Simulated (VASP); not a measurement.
# A VASP study of Cs2LiP (revPBE + D3(BJ)): structure first, properties next, part 4 of 4

What structure does Cs2LiP take at this level, and what are its properties? The cell is generated by rule, not measured, and may not be a known phase. The atoms of the start are displaced at random from the sites of a Cmmm cell.

VASP 6.6.1, plane waves and PAW; the level of theory is named at each step.

So far, gap on the k-mesh (eV): step 4 (second relaxation) 0.856; step 5 (density, ELF and potential (revPBE + D3(BJ))) 0.856; step 7 (density of states (revPBE + D3(BJ))) 0.857.

### 9. Optical spectrum (revPBE + D3(BJ))

This step: revPBE with D3(BJ); plane waves and PAW (Cs_sv, Li_sv, P); invented cell (VASP 6.6.1).

LOPTICS sums transitions from filled to empty bands. The mesh is finer than in the run before. NBANDS is raised for it.

The input, INCAR:

```
SYSTEM = Cs2LiP
PREC = Accurate
ENCUT = 650
EDIFF = 1E-06
NELM = 100
ISMEAR = 0
SIGMA = 0.05
LREAL = .FALSE.
ALGO = Normal
GGA = RE
IVDW = 12
NBANDS = 45
LORBIT = 11
LWAVE = .FALSE.
LCHARG = .FALSE.
KPAR = 2
LOPTICS = .TRUE.
NEDOS = 1500
CSHIFT = 0.1
```

The input, POSCAR:

```
Cs2LiP
1.0
    4.1044531854     -4.3064394911      1.2268414110
    3.3664888358      3.2037219930      0.0582207037
    1.2816001304     -1.4214227380      5.7819633365
Cs Li P
2 1 1
Direct
    0.0847142068      0.1322068170      0.0841663233
    0.4177081829      0.6139060970      0.4175290673
    0.7515536250      0.8772127099      0.7506768217
    0.7507589851      0.3769113760      0.7509927879
```

The input, KPOINTS:

```
Automatic mesh
0
Gamma
6 6 6
0 0 0
```

The projector-augmented-wave data sets are Cs_sv, Li_sv and P (PBE family, release 64).

On the command line:

```
$ mpirun -np 2 vasp_std
```

Output:

```text
[... set-up lines as in an earlier step ...]
 entering main loop
       N       E                     dE             d eps       ncg     rms          rms(c)
DAV:   1     0.163797657213E+03    0.16380E+03   -0.10281E+04 10080   0.580E+02
DAV:   2     0.473588569850E+01   -0.15906E+03   -0.14747E+03 12053   0.129E+02
DAV:   3    -0.115221170598E+02   -0.16258E+02   -0.16058E+02 15004   0.380E+01
DAV:   4    -0.122419439571E+02   -0.71983E+00   -0.70714E+00 14766   0.575E+00
DAV:   5    -0.122634783207E+02   -0.21534E-01   -0.21533E-01 13087   0.822E-01    0.510E+00
DAV:   6    -0.983814157988E+01    0.24253E+01   -0.28903E+00 12825   0.305E+00    0.276E+00
DAV:   7    -0.963256991523E+01    0.20557E+00   -0.82438E-01 12376   0.180E+00    0.176E+00
DAV:   8    -0.961468969350E+01    0.17880E-01   -0.16025E-01 12781   0.830E-01    0.466E-01
DAV:   9    -0.960105612332E+01    0.13634E-01   -0.71245E-02 13966   0.557E-01    0.503E-01
DAV:  10    -0.960126612747E+01   -0.21000E-03   -0.68695E-03 11614   0.203E-01    0.136E-01
DAV:  11    -0.960235170644E+01   -0.10856E-02   -0.34685E-03 11222   0.167E-01    0.822E-02
DAV:  12    -0.960238991514E+01   -0.38209E-04   -0.12552E-04 13476   0.286E-02    0.988E-02
DAV:  13    -0.960238975327E+01    0.16187E-06   -0.78481E-05 11248   0.245E-02    0.183E-02
DAV:  14    -0.960236465453E+01    0.25099E-04   -0.73939E-05 12619   0.185E-02    0.146E-02
DAV:  15    -0.960236521907E+01   -0.56454E-06   -0.55159E-06 11997   0.553E-03
   1 F= -.11036202E+02 E0= -.11036202E+02  d E =-.637578E-14
 optical routines
 imaginary and real dielectric function
 recalculating local potential from charge density
 direction            1
 direction            2
 direction            3
```

The job ended after 5.3 min (2 MPI ranks of Intel Xeon 6975P-C (Granite Rapids), shared host; peak memory 3.1 GiB; 11 min of CPU time).

OUTCAR, selected parts (step 9):

```text
   k-points           NKPTS =    112   k-points in BZ     NKDIM =    112   number of bands    NBANDS=     45

   NELECT =      26.0000    total number of electrons

 E-fermi :   2.2162

 k-point     1 :       0.0000    0.0000    0.0000
  band No.  band energies     occupation
    ...
      9      -7.1026      2.00000
     10      -5.8327      2.00000
     11       1.1320      2.00000
     12       1.3473      2.00000
     13       1.3537      2.00000
     14       2.8252      0.00000
     15       4.2365      0.00000
     16       6.0726      0.00000
     17       6.0826      0.00000
     18       6.2885      0.00000
    ...

 Edisp (eV)   -1.43384

  Total      -0.00964     0.00483    -0.02899    -0.02254    -0.01276    -0.00308
  in kB      -0.10363     0.05200    -0.31183    -0.24246    -0.13723    -0.03313
  external pressure =       -0.12 kB  Pullay stress =        0.00 kB

 POSITION                                       TOTAL-FORCE (eV/Angst)
 -----------------------------------------------------------------------------------
      0.90065     -0.06090      0.59827        -0.002462     -0.001707      0.001683
      4.31628     -0.42554      2.96234         0.006912      0.006880     -0.001991
      6.99991     -1.49320      5.31349        -0.009245     -0.004537      0.000675
      5.31280     -3.09306      5.28522         0.004794     -0.000636     -0.000366
 -----------------------------------------------------------------------------------
    total drift:                                0.000112     -0.000191      0.000119

  FREE ENERGIE OF THE ION-ELECTRON SYSTEM (eV)
  ---------------------------------------------------
  free  energy   TOTEN  =       -11.0362016356 eV

  energy  without entropy=      -11.0362016356  energy(sigma->0) =      -11.03620164

 plasma frequency squared (from intraband transitions) (eV^2)
  --------------------------------------------------------------------------------------
       0.000       0.000      -0.000
       0.000       0.000      -0.000
      -0.000      -0.000       0.000

[... 8 parts as in an earlier step ...]

[... 8 further parts left out ...]
```

These are independent-particle spectra without excitons or local fields, and fine structure depends on the mesh and on CSHIFT.

Numbers from this step:

```yaml
scf_cycles: 15
bands: 45
irreducible_k_points: 112
free_energy_toten: -11.04 eV
fermi_energy: 2.216 eV
pressure: -0.01212 GPa
gap_on_the_k_mesh: 0.8571 eV
```

The imaginary dielectric function has structure finer than the step of the table below, so its rows give means over 2 eV, whole bins alone (the curve runs from 0 to 25.0 eV). Peaks (eV: height): xx 2.6: 9.74, 3.3: 8.11, 13.2: 3.29; yy 2.7: 9.66, 3.3: 8.29, 13.2: 3.33; zz 2.6: 9.46, 3.3: 9.99, 13.2: 3.72.

Table of imaginary dielectric function by photon energy; means over each step:

| photon energy (eV) | xx | yy | zz |
| --- | --- | --- | --- |
| 2 | 4.45 | 4.43 | 4.34 |
| 4 | 4.67 | 4.76 | 5.53 |
| 6 | 1.62 | 1.65 | 2.01 |
| 8 | 1.04 | 1.02 | 0.886 |
| 10 | 1.03 | 1.01 | 0.771 |
| 12 | 2.64 | 2.61 | 2.20 |
| 14 | 1.92 | 1.94 | 2.09 |
| 16 | 1.33 | 1.32 | 1.29 |
| 18 | 0.716 | 0.717 | 0.754 |
| 20 | 0.366 | 0.367 | 0.363 |
| 22 | 0.192 | 0.194 | 0.200 |

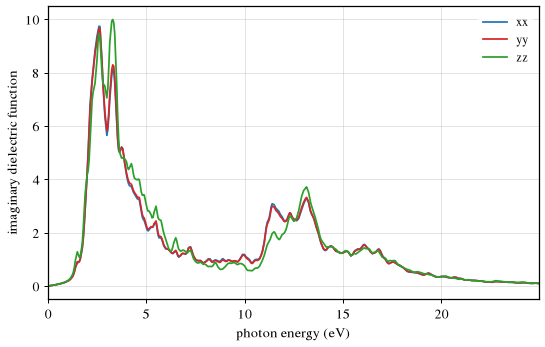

Imaginary dielectric function against photon energy.

Real dielectric function against photon energy:

| photon energy (eV) | xx | yy | zz |
| --- | --- | --- | --- |
| 0 | 6.42 | 6.44 | 6.67 |
| 1 | 7.14 | 7.16 | 7.45 |
| 2 | 11.1 | 10.9 | 10.0 |
| 3 | 2.95 | 3.08 | 4.53 |
| 4 | -0.157 | -0.102 | 0.206 |
| 5 | 0.0245 | -0.0389 | -0.363 |
| 6 | 0.437 | 0.352 | -0.342 |
| 7 | 1.11 | 1.05 | 0.395 |
| 8 | 1.31 | 1.26 | 0.786 |
| 9 | 1.49 | 1.49 | 1.37 |
| 10 | 1.75 | 1.72 | 1.37 |
| 11 | 3.13 | 3.08 | 2.55 |
| 12 | 1.25 | 1.33 | 2.11 |
| 13 | 0.930 | 0.933 | 1.25 |
| 14 | -0.326 | -0.335 | -0.345 |
| 15 | 0.175 | 0.168 | 0.168 |
| 16 | 0.247 | 0.245 | 0.270 |
| 17 | -0.340 | -0.325 | -0.181 |
| 18 | -0.234 | -0.212 | -0.176 |
| 19 | -0.00545 | -0.00609 | -0.0140 |
| 20 | 0.142 | 0.145 | 0.143 |
| 21 | 0.179 | 0.181 | 0.210 |
| 22 | 0.285 | 0.287 | 0.310 |
| 23 | 0.375 | 0.373 | 0.377 |
| 24 | 0.437 | 0.436 | 0.437 |

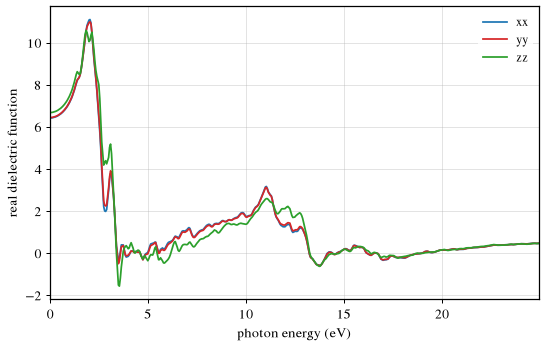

Real dielectric function against photon energy.

The mean of ε2 over directions passes 5 % of its top at 1.35 eV, against a least direct gap of 1.47 eV on this mesh; what lies under the gap is the tail of the broadening by CSHIFT. The indirect gap (0.86 eV in the band run) doesn't show, since phonons are left out.

### 10. Ionic relaxation at fixed cell (revPBE + D3(BJ)), changed input

With the cell held (ISIF = 2), the atoms move to where the forces vanish. Some settings are moved from the usual, to see what they do.

INCAR, as its differences from that of step 9:

```diff
@@ -11,3 +11,3 @@
 IVDW = 12
-NBANDS = 45
+NBANDS = 19
 LORBIT = 11
@@ -16,4 +16,6 @@
 KPAR = 2
-LOPTICS = .TRUE.
-NEDOS = 1500
-CSHIFT = 0.1
+IBRION = 2
+NSW = 60
+ISIF = 2
+EDIFFG = -0.01
+ADDGRID = .TRUE.
```

POSCAR is that of step 9.

The input, KPOINTS:

```
Automatic mesh
0
Gamma
4 4 4
0 0 0
```

On the command line:

```
$ mpirun -np 2 vasp_std
```

Output:

```text
[... set-up lines as in an earlier step ...]
 entering main loop
       N       E                     dE             d eps       ncg     rms          rms(c)
DAV:   1     0.180587118774E+03    0.18059E+03   -0.11902E+04  1368   0.138E+03
DAV:   2     0.734325226276E+01   -0.17324E+03   -0.16852E+03  1759   0.231E+02
DAV:   3    -0.112437429009E+02   -0.18587E+02   -0.18551E+02  2136   0.742E+01
DAV:   4    -0.121937198285E+02   -0.94998E+00   -0.94667E+00  2244   0.140E+01
DAV:   5    -0.122623212269E+02   -0.68601E-01   -0.68599E-01  2016   0.241E+00    0.510E+00
DAV:   6    -0.983411724318E+01    0.24282E+01   -0.64659E+00  1659   0.735E+00    0.288E+00
DAV:   7    -0.962214458616E+01    0.21197E+00   -0.15036E+00  1840   0.431E+00    0.151E+00
DAV:   8    -0.960986430162E+01    0.12280E-01   -0.27140E-01  1668   0.186E+00    0.536E-01
DAV:   9    -0.960087738989E+01    0.89869E-02   -0.15269E-01  1859   0.140E+00    0.459E-01
DAV:  10    -0.960159339531E+01   -0.71601E-03   -0.97886E-03  1684   0.461E-01    0.198E-01
DAV:  11    -0.960067252486E+01    0.92087E-03   -0.14589E-02  1785   0.352E-01    0.514E-02
DAV:  12    -0.960069125425E+01   -0.18729E-04   -0.19845E-03  1746   0.182E-01    0.763E-02
DAV:  13    -0.960067431235E+01    0.16942E-04   -0.11490E-04  1742   0.500E-02    0.201E-02
DAV:  14    -0.960068009417E+01   -0.57818E-05   -0.15598E-05  1635   0.236E-02    0.475E-03
DAV:  15    -0.960067978878E+01    0.30538E-06   -0.25390E-06  1598   0.603E-03
   1 F= -.11034516E+02 E0= -.11034516E+02  d E =-.110345E+02
 curvature:   0.00 expect dE= 0.000E+00 dE for cont linesearch  0.000E+00
 trial: gam= 0.00000 g(F)=  0.112E-04 g(S)=  0.000E+00 ort = 0.000E+00 (trialstep = 0.100E+01)
 search vector abs. value=  0.112E-04
 bond charge predicted
       N       E                     dE             d eps       ncg     rms          rms(c)
DAV:   1    -0.960068076267E+01   -0.66851E-06   -0.16212E-03  1434   0.249E-01    0.461E-03
DAV:   2    -0.960068355618E+01   -0.27935E-05   -0.30436E-05  1507   0.328E-02    0.248E-03
DAV:   3    -0.960068346051E+01    0.95669E-07   -0.51699E-07   998   0.481E-03
   2 F= -.11034526E+02 E0= -.11034526E+02  d E =-.973921E-05
 trial-energy change:   -0.000010  1 .order   -0.000010   -0.000011   -0.000008
 step:   3.9280(harm=  3.9280)  dis= 0.00129  next Energy=   -11.034538 (dE=-0.220E-04)
 reached required accuracy - stopping structural energy minimisation
```

Wall time 77 s (2 MPI ranks); peak memory 1.3 GiB; 2.5 min of CPU time.

OUTCAR, selected parts (step 10):

```text
   NELECT =      26.0000    total number of electrons

 Edisp (eV)   -1.43384

 E-fermi :   2.1997

 k-point     1 :       0.0000    0.0000    0.0000
  band No.  band energies     occupation
    ...
      9      -7.1029      2.00000
     10      -5.8301      2.00000
     11       1.1337      2.00000
     12       1.3491      2.00000
     13       1.3554      2.00000
     14       2.8260      0.00000
     15       4.2370      0.00000
     16       6.0726      0.00000
     17       6.0831      0.00000
     18       6.2884      0.00000
    ...

 Edisp (eV)   -1.43384

  Total      -0.01230     0.00226    -0.03261    -0.02162    -0.01275    -0.00301
  in kB      -0.13230     0.02433    -0.35074    -0.23253    -0.13708    -0.03235
  external pressure =       -0.15 kB  Pullay stress =        0.00 kB

 POSITION                                       TOTAL-FORCE (eV/Angst)
 -----------------------------------------------------------------------------------
      0.90053     -0.06098      0.59836        -0.002587     -0.001736      0.001482
      4.31660     -0.42521      2.96224         0.006496      0.006664     -0.001804
      6.99947     -1.49341      5.31353        -0.005584     -0.001649      0.000655
      5.31303     -3.09309      5.28520         0.001675     -0.003279     -0.000333
 -----------------------------------------------------------------------------------
    total drift:                                0.000801      0.000476     -0.000007

  FREE ENERGIE OF THE ION-ELECTRON SYSTEM (eV)
  ---------------------------------------------------
  free  energy   TOTEN  =       -11.0345259445 eV

  energy  without entropy=      -11.0345259445  energy(sigma->0) =      -11.03452594

[... 10 parts as in an earlier step ...]

[... 8 further parts left out ...]
```

Hardly anything moved in the relaxation; the energy changed by under 0.2 meV an atom.

Numbers from this step:

```
bands                           : 19
irreducible k-points            : 36
free energy (TOTEN)             : -11.03 eV
Fermi energy                    : 2.200 eV
pressure                        : -0.01529 GPa
SCF cycles over all ionic steps : 18
gap on the k-mesh               : 0.8560 eV
least direct gap on the k-mesh  : 1.471 eV
```

It ends with a largest force of 0.009 eV/Å.

### 11. What came out

```yaml
relaxed_volume: 37.24 Å³/atom
relaxed_conventional_cell_a_b_c: 10.525, 6.090, 4.648 Å; angles 90.0, 90.1, 90.0°
space_group_after_relaxing_within_0p02_a_lengths_above_averaged_to_it: Cm (No. 8)
band_gap: 0.855 eV, indirect (least direct gap of that run 1.47 eV)
gap_among_the_points_of_the_dos_mesh_alone_an_upper_bound: 0.857 eV
band_gap_r2scan: 1.11 eV, indirect (least direct gap of that run 1.74 eV)
strongest_peak_of_eps_2_mean_over_directions: 2.60 eV
eps_1_at_zero_frequency_no_local_fields_mean: 6.51
```

**Reading.** With revPBE + D3(BJ), Cs2LiP relaxes to 37.24 Å³/atom in space group Cm and has an indirect gap of 0.855 eV. Bands along the symmetry lines (revPBE + D3(BJ)): The path shows an indirect gap of 0.86 eV (valence top at L, conduction bottom at Γ). The least direct gap is 1.47 eV. Bands along the symmetry lines (r2SCAN): On this path the gap is indirect, 1.11 eV, with the valence top at L and the conduction bottom at Γ. The least direct gap is 1.74 eV. The other levels ran on the cell relaxed with revPBE + D3(BJ), and without spin-orbit coupling unless named. Spin-orbit coupling is left out, and with elements this heavy it would split and shift bands near the edges, and it can change the kind of a small gap. No search among competing phases was made. All values are for a static lattice at zero temperature.

[Lines on the potential files, build, host, timing and source positions are cut from VASP's logs without a mark.]

[Logs are printed without paths, hosts, clocks, repeated set-up lines and the standing remarks that a program may print on its own settings, such as how far it seeks lower states.]

[Hosts, paths, dates, database ids (printed as entryN), source tags and the programs' standing remarks are cut or masked in the printed files.]

[A measured line is paired with the nearest computed mode of its activity, which favours agreement.]

[In band tables of VASP the shares of atoms and orbitals are scaled to a sum of 1 inside the atoms' spheres.]
